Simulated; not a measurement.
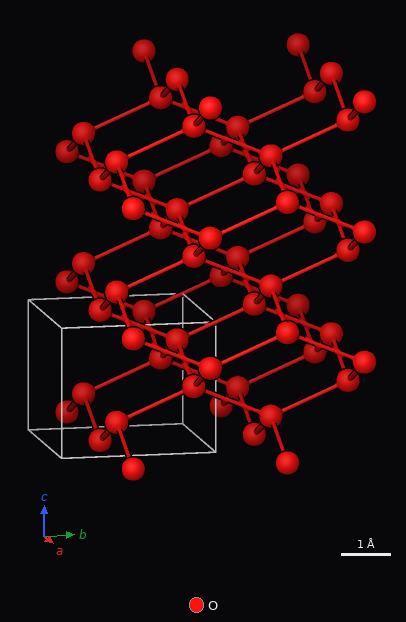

*The structure as given in the input (ball-and-stick view of the cell 2 times as large as that of the calculation, set on its symmetry axes, repeated 2 × 2 × 3, seen slightly off an axis).*

Near neighbours in the crystal (not all of them lie inside the picture): O has 4 O at 1.75 Å.

**Run report: O, geometry relaxation (part 1 of 2)**

System: O (I4₁/amd, 2 atoms in the cell).
Method: DFT, PBE, PAW with the program's default frozen-core files, scalar-relativistic, no spin polarisation.

Its volume is 0.80 times that of the source entry. It belongs to a series of runs on one base structure; here: shape and atoms relaxed at 0.8 of the volume.

Input
```yaml
crystal:
  lattice:
    - [-1.6102808775, 1.6102808775, 1.3526907885]
    - [1.6102808775, -1.6102808775, 1.3526907885]
    - [1.6102808775, 1.6102808775, -1.3526907885]
  atoms:
    - { symbol: O, position: [-0.375, -0.125, -0.25] }
    - { symbol: O, position: [0.375, 0.125, 0.25] }
kpoints:
  mp_grid: { grid: [18, 18, 18] }
scf:
  occupations: { method: fermi_dirac, width: 0.08 }
hamiltonian:
  xc: pbe
  pseudopotentials: { kind: paw }
output:
  forces: true
  stress: true
relax:
  f_tol: 0.005
  max_steps: 30
  cell: { stress_tol: 0.11, fix: [volume] }
```

Machine: 1 thread of Arm Neoverse V2, 24 GiB of memory available, shared host.

Launched with:
```bash
dft run input.yaml --threads 1 --pin off --max-ram 2048MiB --backend cpu --events-out ev --progress --plain --runs-dir out
```

The program's output
```
Engine: dft, aarch64-unknown-linux-gnu
Pseudopotentials: kind: paw
Pseudopotential: O, paw, valence charge 6, recommended cutoff 420 eV (normal), O.paw
Functional definition: PBE
  parameter kappa = 0.804
  parameter beta = 0.06672455060314922
  exchange = pbe_x(kappa = kappa, mu = beta*pi^2/3)
  correlation = pbe_c(beta = beta)
Crystal: 2 atoms, lattice volume = 14.030 Å³
Basis set: ecut = 420 eV, 273 PW (Γ), exchange–correlation on 36×36×36 points (8 copies of the dense FFT grid, shifted against one another)
Bands: 10, of which v1, the nominal top of the filled ones, is band 6 counted from 1 (5 counted from 0)
Symmetry: 16 space group operations
Space group: I41/amd (ITA 141), of the structure as read, at distance tolerance 2.4e-5 Å
k-points: 480 of 5832
Non-local potential: O, projectors of the file, l = 0: 2, l = 1: 2, l = 2: 1
PAW form: soft (Blöchl's): semilocal exchange-correlation on the pseudo side does not see the compensation charge
PAW one-centre angular grid: O, 110 points (default); XC on 64 Gauss nodes
Initial density: superposition of atomic densities (neutral atoms: chi_scale 0, normalization atom), corrected by the library's trained network
Initial wavefunctions: pseudopotential atomic-orbital guess
Functional: x = pbe(κ = 0.804, μ = 0.2195149727645171), c = pbe(β = 0.06672455060314922)
SCF iter   1: F=—  HF=-1125.895595 eV  |F-HF|=—  |Δ(HF+E_count)|=         —  Δρ=7.92e-3  dr2=4.44e-3  ethr=1.77e-3  ⟨swp⟩=4.8  Hψ=26348  notcnv=0
preconditioner: auto → none  [metal: Δε(μ)=0.044 eV  Ē_g=19.409 eV  σ=0.080 eV  W_gap=0.14  n_scr=0 (ndim 8)  ℏωp=34.3 eV  f_vac=0.000  D(μ)=0.48/eV (n_scr^D=0)]
SCF iter   2: F=—  HF=-1125.898042 eV  |F-HF|=—  |Δ(HF+E_count)|=   2.45e-3  Δρ=4.13e-3  dr2=1.10e-3  ethr=3.70e-5  ⟨swp⟩=1.4  Hψ=8946  notcnv=0
SCF iter   3: F=—  HF=-1125.899387 eV  |F-HF|=—  |Δ(HF+E_count)|=   1.35e-3  Δρ=2.97e-4  dr2=3.21e-6  ethr=9.17e-6  ⟨swp⟩=2.1  Hψ=8830  notcnv=0
SCF iter   4: F=—  HF=-1125.899331 eV  |F-HF|=—  |Δ(HF+E_count)|=   5.63e-5  Δρ=4.30e-5  dr2=1.11e-7  ethr=2.68e-8  ⟨swp⟩=2.3  Hψ=7637  notcnv=0
iter 5 did not close the SCF: its close was put off for the readings that it lacked (scf_convergence_deferred on its scf_iter line)
SCF iter   5: F=-1125.899331 eV  HF=-1125.899331 eV  |F-HF|=2.58e-9  |Δ(HF+E_count)|=   1.41e-8  Δρ=5.26e-6  dr2=9.25e-10  ethr=9.26e-10  ⟨swp⟩=2.3  Hψ=7893  notcnv=0
SCF iter   6: F=-1125.899331 eV  HF=-1125.899331 eV  |F-HF|=5.68e-12  |Δ(HF+E_count)|=   2.85e-9  Δρ=6.34e-7  dr2=3.11e-11  ethr=7.71e-12  ⟨swp⟩=1.1  Hψ=14370  notcnv=0
SCF 1 converged in 6 iterations: F = -1125.899331 eV  dr2 = 3.11e-11
  greatest PAW one-centre occupation: 0.914 electrons in one spin orbital (limit 2), on the O atom at site 1 (counted from 0), in its partial waves of l = 0
relax step   1: F+E_penalty+E_count = -1125.89933057 eV  Δ(F+E_penalty+E_count) = +0.000e0 eV  max|allowed force component| = 1.527e-16 eV/Å  Δτ_max = 0.0000 Å  P = +55.216 GPa  Ω = 14.030 Å³  fix = [volume]  reactions: volume +55.216 GPa  (6 SCF iters, dr2 threshold 1.00e-7 eV, accepted)
Initial density: handed on by an earlier stage of this run
Initial wavefunctions: those handed on with the density
iter 1 solved again at ethr=8.58e-5 eV; its pass at ethr=3.10e-3 eV (dr2=1.03e-2 eV) is discarded
SCF iter   1: F=—  HF=-1126.032849 eV  |F-HF|=—  |Δ(HF+E_count)|=         —  Δρ=1.37e-2  dr2=1.02e-2  ethr=8.58e-5  ⟨swp⟩=1.0  Hψ=38733  notcnv=0
preconditioner: auto → none  [metal: Δε(μ)=0.009 eV  Ē_g=19.490 eV  σ=0.080 eV  W_gap=0.03  n_scr=0 (ndim 8)  ℏωp=34.3 eV  f_vac=0.000  D(μ)=0.38/eV (n_scr^D=0)]
SCF iter   2: F=—  HF=-1126.029603 eV  |F-HF|=—  |Δ(HF+E_count)|=   3.25e-3  Δρ=4.56e-3  dr2=8.17e-4  ethr=8.51e-5  ⟨swp⟩=2.9  Hψ=8688  notcnv=0
SCF iter   3: F=—  HF=-1126.029537 eV  |F-HF|=—  |Δ(HF+E_count)|=   6.57e-5  Δρ=8.72e-4  dr2=1.38e-5  ethr=6.81e-6  ⟨swp⟩=2.6  Hψ=7639  notcnv=0
SCF iter   4: F=—  HF=-1126.029502 eV  |F-HF|=—  |Δ(HF+E_count)|=   3.52e-5  Δρ=6.91e-5  dr2=9.72e-8  ethr=1.15e-7  ⟨swp⟩=2.0  Hψ=7622  notcnv=0
iter 5 did not close the SCF: its close was put off for the readings that it lacked (scf_convergence_deferred on its scf_iter line)
SCF iter   5: F=-1126.029502 eV  HF=-1126.029502 eV  |F-HF|=2.20e-10  |Δ(HF+E_count)|=   1.31e-7  Δρ=2.09e-6  dr2=9.13e-11  ethr=8.10e-10  ⟨swp⟩=2.1  Hψ=7719  notcnv=0
SCF iter   6: F=-1126.029502 eV  HF=-1126.029502 eV  |F-HF|=2.27e-12  |Δ(HF+E_count)|=  2.23e-10  Δρ=2.18e-7  dr2=1.46e-12  ethr=1.00e-12  ⟨swp⟩=1.0  Hψ=14558  notcnv=0
SCF 2 converged in 6 iterations: F = -1126.029502 eV  dr2 = 1.46e-12
  greatest PAW one-centre occupation: 0.911 electrons in one spin orbital (limit 2), on the O atom at site 1 (counted from 0), in its partial waves of l = 0
relax step   2: F+E_penalty+E_count = -1126.02950201 eV  Δ(F+E_penalty+E_count) = -1.302e-1 eV  max|allowed force component| = 1.110e-16 eV/Å  Δτ_max = 0.0000 Å  P = +43.857 GPa  Ω = 14.030 Å³  energy of the carried Pulay correction = +2.561e-3 eV  fix = [volume]  reactions: volume +43.857 GPa  (6 SCF iters, dr2 threshold 2.00e-7 eV, accepted)
Basis set: ecut = 420 eV, 281 PW (Γ), exchange–correlation on 36×36×36 points (8 copies of the dense FFT grid, shifted against one another)
iter 1 solved again at ethr=1.65e-5 eV; its pass at ethr=3.10e-3 eV (dr2=1.98e-3 eV) is discarded
SCF iter   1: F=—  HF=-1126.041588 eV  |F-HF|=—  |Δ(HF+E_count)|=         —  Δρ=5.61e-3  dr2=1.68e-3  ethr=1.65e-5  ⟨swp⟩=1.0  Hψ=37668  notcnv=0
preconditioner: auto → none  [metal: Δε(μ)=0.045 eV  Ē_g=19.527 eV  σ=0.080 eV  W_gap=0.14  n_scr=0 (ndim 8)  ℏωp=34.3 eV  f_vac=0.000  D(μ)=0.37/eV (n_scr^D=0)]
SCF iter   2: F=—  HF=-1126.041071 eV  |F-HF|=—  |Δ(HF+E_count)|=   5.17e-4  Δρ=1.88e-3  dr2=1.28e-4  ethr=1.40e-5  ⟨swp⟩=2.5  Hψ=7572  notcnv=0
SCF iter   3: F=—  HF=-1126.041035 eV  |F-HF|=—  |Δ(HF+E_count)|=   3.60e-5  Δρ=4.03e-4  dr2=2.77e-6  ethr=1.07e-6  ⟨swp⟩=2.6  Hψ=7445  notcnv=0
iter 4 did not close the SCF: its close was put off for the readings that it lacked (scf_convergence_deferred on its scf_iter line)
SCF iter   4: F=-1126.041038 eV  HF=-1126.041038 eV  |F-HF|=1.02e-8  |Δ(HF+E_count)|=   3.67e-6  Δρ=1.87e-5  dr2=7.81e-9  ethr=2.31e-8  ⟨swp⟩=2.0  Hψ=7668  notcnv=0
iter 5 did not close the SCF: its close was put off for the readings that it lacked (scf_convergence_deferred on its scf_iter line)
SCF iter   5: F=-1126.041038 eV  HF=-1126.041038 eV  |F-HF|=4.71e-11  |Δ(HF+E_count)|=   1.08e-8  Δρ=9.61e-7  dr2=1.69e-11  ethr=6.51e-11  ⟨swp⟩=2.3  Hψ=7948  notcnv=0
SCF iter   6: F=-1126.041038 eV  HF=-1126.041038 eV  |F-HF|=4.55e-13  |Δ(HF+E_count)|=  4.91e-11  Δρ=9.20e-8  dr2=2.85e-13  ethr=1.00e-12  ⟨swp⟩=1.0  Hψ=11525  notcnv=0
SCF 3 converged in 6 iterations: F = -1126.041038 eV  dr2 = 2.85e-13
relax step   3: F+E_penalty+E_count = -1126.04103840 eV  Δ(F+E_penalty+E_count) = -1.154e-2 eV  max|allowed force component| = 1.388e-17 eV/Å  Δτ_max = 0.0000 Å  P = +39.650 GPa  Ω = 14.030 Å³  energy of the carried Pulay correction = +3.640e-3 eV  fix = [volume]  reactions: volume +39.650 GPa  (6 SCF iters, dr2 threshold 2.00e-7 eV, accepted)
iter 1 solved again at ethr=2.52e-7 eV; its pass at ethr=3.10e-3 eV (dr2=3.02e-5 eV) is discarded
SCF iter   1: F=—  HF=-1126.041212 eV  |F-HF|=—  |Δ(HF+E_count)|=         —  Δρ=7.78e-4  dr2=3.23e-5  ethr=2.52e-7  ⟨swp⟩=2.1  Hψ=35232  notcnv=0
preconditioner: auto → none  [metal: Δε(μ)=0.033 eV  Ē_g=19.530 eV  σ=0.080 eV  W_gap=0.10  n_scr=0 (ndim 8)  ℏωp=34.3 eV  f_vac=0.000  D(μ)=0.37/eV (n_scr^D=0)]
SCF iter   2: F=—  HF=-1126.041162 eV  |F-HF|=—  |Δ(HF+E_count)|=   4.97e-5  Δρ=2.61e-4  dr2=2.40e-6  ethr=2.52e-7  ⟨swp⟩=2.5  Hψ=7374  notcnv=0
iter 3 did not close the SCF: its close was put off for the readings that it lacked (scf_convergence_deferred on its scf_iter line)
SCF iter   3: F=-1126.041162 eV  HF=-1126.041162 eV  |F-HF|=7.50e-8  |Δ(HF+E_count)|=   1.34e-7  Δρ=5.86e-5  dr2=5.83e-8  ethr=2.00e-8  ⟨swp⟩=2.6  Hψ=7426  notcnv=0
iter 4 did not close the SCF: its close was put off for the readings that it lacked (scf_convergence_deferred on its scf_iter line)
SCF iter   4: F=-1126.041162 eV  HF=-1126.041162 eV  |F-HF|=1.31e-10  |Δ(HF+E_count)|=   7.90e-8  Δρ=2.00e-6  dr2=1.04e-10  ethr=4.86e-10  ⟨swp⟩=2.0  Hψ=7686  notcnv=0
iter 5 did not close the SCF: its close was put off for the readings that it lacked (scf_convergence_deferred on its scf_iter line)
SCF iter   5: F=-1126.041162 eV  HF=-1126.041162 eV  |F-HF|=1.36e-12  |Δ(HF+E_count)|=  1.41e-10  Δρ=1.42e-7  dr2=3.97e-13  ethr=1.00e-12  ⟨swp⟩=2.4  Hψ=8040  notcnv=0
SCF iter   6: F=-1126.041162 eV  HF=-1126.041162 eV  |F-HF|=0.00e0  |Δ(HF+E_count)|=  1.14e-12  Δρ=1.40e-8  dr2=6.77e-15  ethr=1.00e-12  ⟨swp⟩=1.0  Hψ=11520  notcnv=0
SCF 4 converged in 6 iterations: F = -1126.041162 eV  dr2 = 6.77e-15
relax step   4: F+E_penalty+E_count = -1126.04116216 eV  Δ(F+E_penalty+E_count) = -1.238e-4 eV  max|allowed force component| = 2.776e-17 eV/Å  Δτ_max = 0.0000 Å  P = +40.213 GPa  Ω = 14.030 Å³  energy of the carried Pulay correction = +3.488e-3 eV  fix = [volume]  reactions: volume +40.213 GPa  (6 SCF iters, dr2 threshold 2.00e-7 eV, accepted)
Initial wavefunctions: pseudopotential atomic-orbital guess (no wavefunctions were taken with the density)
iter 1 solved again at ethr=1.50e-7 eV; its pass at ethr=3.10e-3 eV (dr2=1.79e-5 eV) is discarded
SCF iter   1: F=—  HF=-1126.044086 eV  |F-HF|=—  |Δ(HF+E_count)|=         —  Δρ=8.27e-4  dr2=1.12e-5  ethr=1.50e-7  ⟨swp⟩=2.0  Hψ=37985  notcnv=0
preconditioner: auto → none  [metal: Δε(μ)=0.033 eV  Ē_g=19.529 eV  σ=0.080 eV  W_gap=0.10  n_scr=0 (ndim 8)  ℏωp=34.3 eV  f_vac=0.000  D(μ)=0.37/eV (n_scr^D=0)]
SCF iter   2: F=—  HF=-1126.044078 eV  |F-HF|=—  |Δ(HF+E_count)|=   8.15e-6  Δρ=3.90e-4  dr2=2.14e-6  ethr=9.32e-8  ⟨swp⟩=2.0  Hψ=7509  notcnv=0
SCF iter   3: F=—  HF=-1126.044089 eV  |F-HF|=—  |Δ(HF+E_count)|=   1.16e-5  Δρ=3.03e-5  dr2=1.67e-8  ethr=1.79e-8  ⟨swp⟩=2.3  Hψ=7443  notcnv=0
SCF iter   4: F=—  HF=-1126.044090 eV  |F-HF|=—  |Δ(HF+E_count)|=   1.37e-7  Δρ=2.17e-6  dr2=2.88e-10  ethr=1.39e-10  ⟨swp⟩=2.0  Hψ=7663  notcnv=0
iter 5 did not close the SCF: its close was put off for the readings that it lacked (scf_convergence_deferred on its scf_iter line)
SCF iter   5: F=-1126.044090 eV  HF=-1126.044090 eV  |F-HF|=1.18e-11  |Δ(HF+E_count)|=  7.28e-12  Δρ=3.72e-7  dr2=3.67e-12  ethr=2.40e-12  ⟨swp⟩=2.2  Hψ=7380  notcnv=0
SCF iter   6: F=-1126.044090 eV  HF=-1126.044090 eV  |F-HF|=4.55e-13  |Δ(HF+E_count)|=  1.27e-11  Δρ=2.07e-8  dr2=1.47e-14  ethr=1.00e-12  ⟨swp⟩=2.0  Hψ=14398  notcnv=0
SCF 5 converged in 6 iterations: F = -1126.044090 eV  dr2 = 1.47e-14
relax step   5: F+E_penalty+E_count = -1126.04408951 eV  Δ(F+E_penalty+E_count) = -2.927e-3 eV  max|allowed force component| = 1.388e-17 eV/Å  Δτ_max = 0.0000 Å  P = +40.594 GPa  Ω = 14.030 Å³  fix = [volume]  reactions: volume +40.594 GPa  stress off target by 1.46e0 GPa on what of the cell is left free  SCF on the basis re-selected at this cell (its energy is not comparable with the rows above)  (6 SCF iters)
basis re-selected at this cell: Δ(F+E_penalty+E_count) = -2.927e-3 eV, ΔP = +0.382 GPa vs the last step (what re-selecting the basis moved, of the pressure what is left beyond the Pulay correction that the steps carried, after the strain that the cell walked since its last selection, with what the two solves' SCF thresholds leave and, on support functions, any second-order correction that the steps lacked; it is no measure of the basis error at this ecutwfc). This SCF's stress stands 1.46e0 GPa from its target on what of the cell is left free (relax.cell.stress_tol is 1.10e-1 GPa) and its largest allowed force component is 1.39e-17 eV/Å (relax.f_tol is 5.00e-3 eV/Å): not within both, so this SCF does not close the relaxation
iter 1 solved again at ethr=2.58e-7 eV; its pass at ethr=3.10e-3 eV (dr2=3.09e-5 eV) is discarded
```

The run behind this (2 atoms in its input) took 20 s of wall time on one thread of Arm Neoverse V2. The machine was shared, so the time is rough. The program was a development build.
